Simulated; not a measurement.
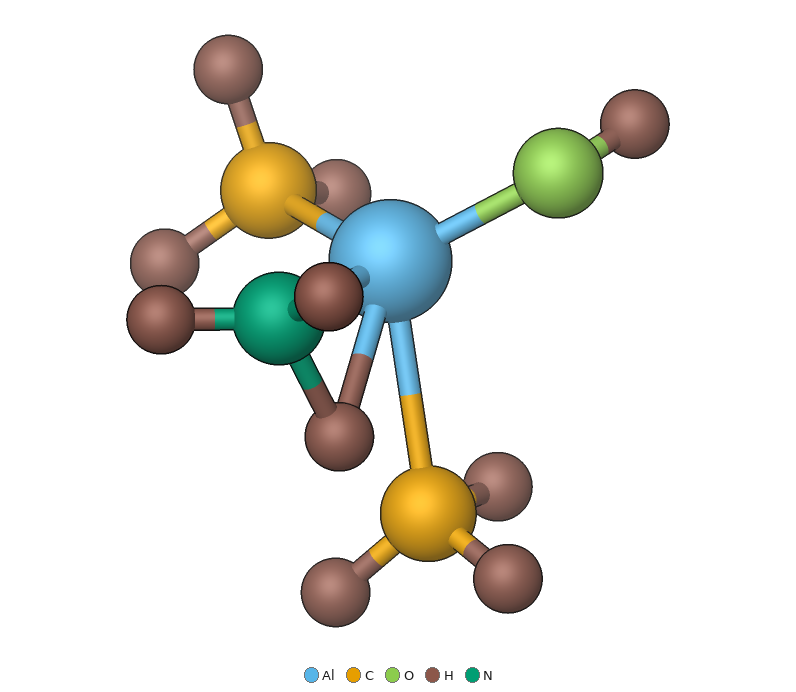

Geometry: start. Level of theory: RKS PBE0-D4/def2-SVP.

What does the calculation give?

The species is C₂H₁₀AlNO.
- dipole moment: 1.31 D

Timing: a run of the PBE0-D4/def2-SVP calculation behind this (15 atoms in its input) needed 63 s of wall time on 8 threads of Arm Neoverse V2. The host was shared, so the time is rough. The program was a development build.
